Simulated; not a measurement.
```sh
dft run in.yaml --threads 4 --pin off --events-out ev --progress --plain --max-ram 9574MiB
```

```yaml
crystal:
  periodic: [false, false, false]
  atoms:
    - {symbol: Sn, position_ang: [-1.033495, -0.432137, -0.315690]}
    - {symbol: Cl, position_ang: [1.546549, -1.174232, 1.658316]}
    - {symbol: H, position_ang: [-0.484499, -1.885313, -0.992425]}
    - {symbol: H, position_ang: [-1.757717, -0.452584, 1.215968]}
    - {symbol: H, position_ang: [-1.993737, 0.449958, -1.441484]}
    - {symbol: H, position_ang: [1.265100, 0.060753, 0.692746]}
    - {symbol: N, position_ang: [0.690285, 0.799587, -0.121648]}
    - {symbol: H, position_ang: [1.244627, 0.909527, -0.971004]}
    - {symbol: H, position_ang: [0.522987, 1.724439, 0.275121]}
basis:
  gaussian: {orbitals: def2-SVP}
hamiltonian: {xc: pbe0, dispersion: d4}
phonons: {}
scf: {lower_state_search: off}
```

Geometry: start.

Describe the molecule in this file.

The molecule is ClH6NSn. Coordination, clear cases only: 1 Sn tetrahedral.

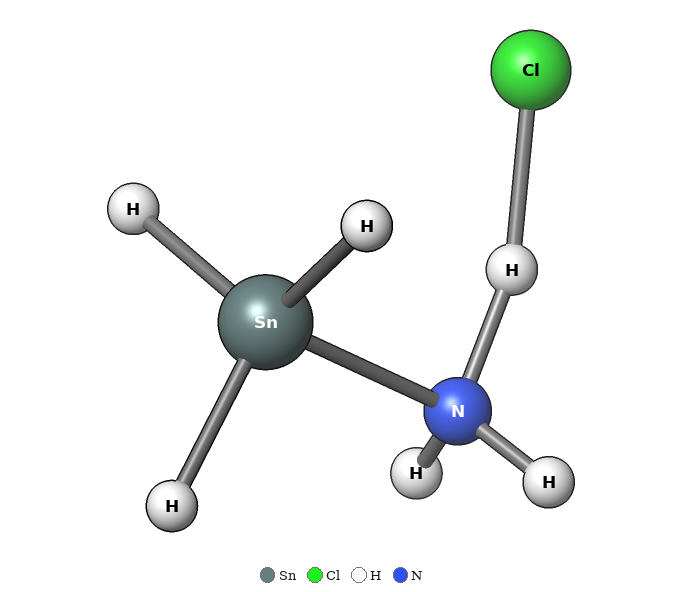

The PBE0-D4/def2-SVP run behind this (9 atoms in its input) needed 40 s of wall time on 4 threads of Arm Neoverse V2. The host was shared, so the time is rough. The program was a development build.
